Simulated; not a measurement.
Take the following structure.

```cif
data_structure
_symmetry_space_group_name_H-M 'P 1'
_symmetry_Int_Tables_number 1
_cell_length_a 6.7677
_cell_length_b 7.0142
_cell_length_c 7.9697
_cell_angle_alpha 88.091
_cell_angle_beta 84.176
_cell_angle_gamma 71.680
_cell_volume 357.29
loop_
_atom_site_label
_atom_site_type_symbol
_atom_site_symmetry_multiplicity
_atom_site_Wyckoff_symbol
_atom_site_fract_x
_atom_site_fract_y
_atom_site_fract_z
_atom_site_occupancy
Y1 Y 1 a 0.00000 0.00000 0.00000 1
Y2 Y 1 a 0.61622 0.76201 0.15712 1
Y3 Y 1 a 0.87494 0.83034 0.44499 1
Y4 Y 1 a 0.59749 0.73373 0.76237 1
Ge1 Ge 1 a 0.23107 0.21806 0.82846 1
Ge2 Ge 1 a 0.57065 0.12436 0.62748 1
Ge3 Ge 1 a 0.57134 0.09167 0.92095 1
Ge4 Ge 1 a 0.19673 0.67939 0.19723 1
Ge5 Ge 1 a 0.76658 0.32657 0.69911 1
Ge6 Ge 1 a 0.39927 0.44953 0.72770 1
Ge7 Ge 1 a 0.94995 0.17438 0.31384 1
Ge8 Ge 1 a 0.07310 0.05330 0.65750 1
Rh1 Rh 1 a 0.18482 0.33580 0.14923 1
Rh2 Rh 1 a 0.04264 0.68740 0.76021 1
Rh3 Rh 1 a 0.28045 0.19878 0.44669 1
Rh4 Rh 1 a 0.30400 0.82183 0.44183 1
Rh5 Rh 1 a 0.49002 0.45715 0.01440 1
Rh6 Rh 1 a 0.52405 0.44673 0.42914 1
Rh7 Rh 1 a 0.88395 0.43104 0.95398 1
Rh8 Rh 1 a 0.61927 0.15854 0.21653 1
```

**Before looking at a picture, describe the arrangement of atoms.**

The solid is YGe₂Rh₂. Space group: P1, with no symmetry beyond the lattice. The atoms show no order inside the cell. Content of the cell: 4 Y, 8 Ge, 8 Rh (Z = 4).

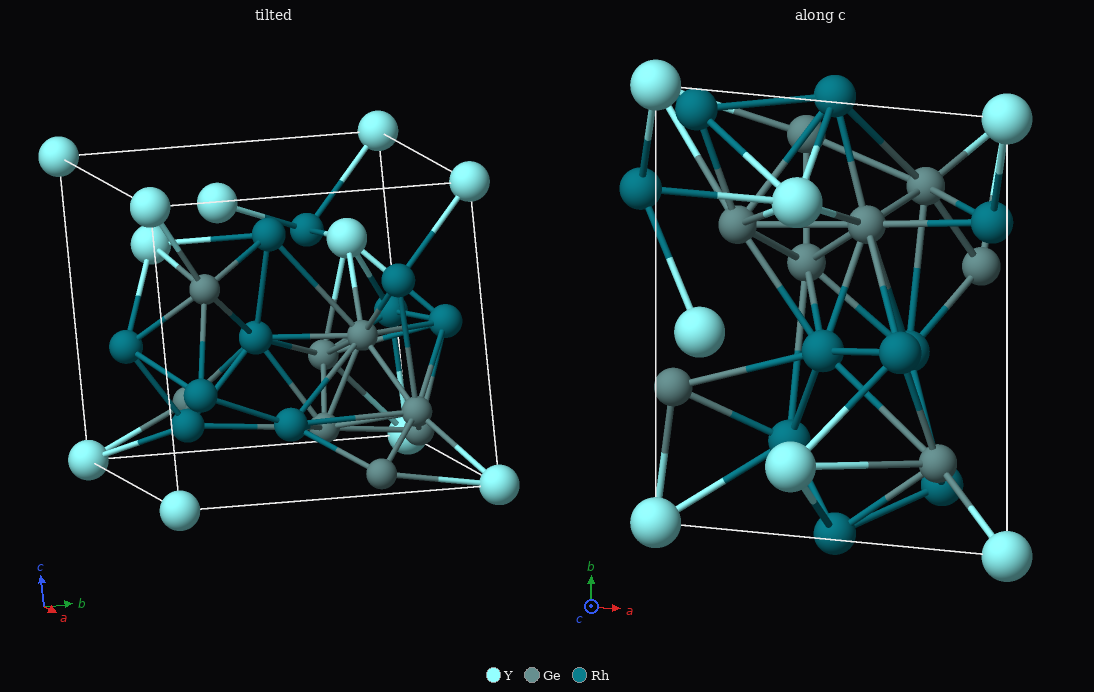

View slightly off an axis and along the c axis, drawn as a ball-and-stick model. The lines enclose the simulation cell; boundary atoms appear with their images.

This is a made-up disordered cell, not relaxed. It was run through an electronic-structure code as a DFT input.

At this level of theory the cell isn't at rest (force components up to 3.9 eV/Å), so its distances can differ from those at equilibrium, the more so the softer the solid.

The run behind this (20 atoms in its input) took 3.3 min of wall time on 4 threads (processor not recorded). The program was a development build.
